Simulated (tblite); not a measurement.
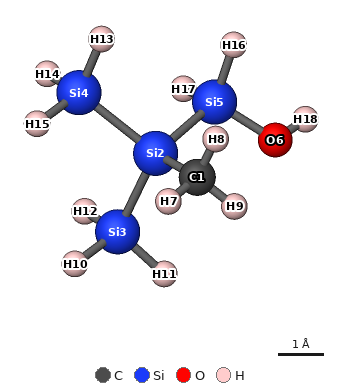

This is the input geometry for a relaxation of CH12OSi4. Style: ball-and-stick. Shown at a tilt.

All numbers below come from tblite 0.8.0, GFN2-xTB geometry optimisation, gas phase.

```xyz
18

C    -0.0748   -1.3895    1.4970
Si   -0.2083   -0.1876    0.0986
Si   -0.1110   -1.2359   -1.9008
Si   -2.1602    0.9683    0.1662
Si    1.4565    1.3421    0.1792
O     2.9352    0.6070    0.2607
H    -0.8943   -2.1184    1.4682
H    -0.1274   -0.8794    2.4740
H     0.8636   -1.9478    1.4725
H    -1.2637   -2.1786   -2.0241
H     1.1344   -2.0092   -2.0546
H    -0.2153   -0.2467   -3.0065
H    -2.2712    1.7087    1.4642
H    -2.2297    1.9278   -0.9510
H    -3.3125    0.0342    0.0836
H     1.3226    2.2114    1.3771
H     1.4483    2.2114   -1.0260
H     3.6989    1.1885    0.4102
```

Where does the relaxation end?

H17 moves most after the best rigid fit: 2.80 Å. By element the largest moves are H 2.80 Å, O 2.11 Å, Si 0.57 Å, C 0.26 Å. Near-neighbour distances that change, for instance: Si2–Si3 2.260 → 2.347 Å, Si2–Si4 2.269 → 2.345 Å, C1–Si2 1.849 → 1.923 Å, Si2–Si5 2.262 → 2.322 Å. Bond angles that change, for instance: Si2–Si5–O6 111.1° → 96.7°, Si2–Si5–H16 111.0° → 118.9°, Si4–Si2–Si5 106.7° → 112.6°. Among other motions, groups turn about Si2–Si5 by about 125°. After 217 geometry steps the energy has fallen by 9.81 kcal/mol. Cost: 2.3 s on 1 thread of Arm Neoverse V1, with other jobs on the host.

The structure at the end:

```xyz
18

C    -0.3259   -1.4271    1.5718
Si   -0.1266   -0.1838    0.1186
Si    0.0885   -1.4666   -1.8344
Si   -2.0734    1.1240    0.0877
Si    1.7807    1.0635    0.5634
O     1.7264    1.9840   -0.7866
H    -1.2379   -2.0065    1.4626
H    -0.3755   -0.9205    2.5319
H     0.5013   -2.1302    1.6190
H    -1.0185   -2.4113   -2.0309
H     1.3073   -2.2864   -1.8733
H     0.1241   -0.6293   -3.0366
H    -2.2723    1.9367    1.2945
H    -2.0835    2.0644   -1.0363
H    -3.2953    0.3205   -0.0446
H     3.0834    0.3788    0.6127
H     1.8014    1.9500    1.7387
H     2.3869    2.6461   -0.9698
```

The end point in the same view:

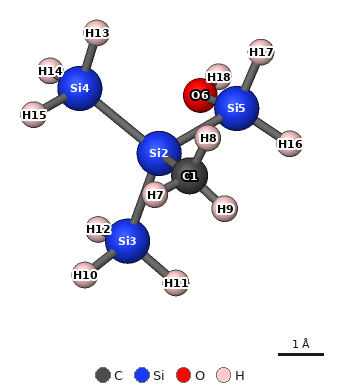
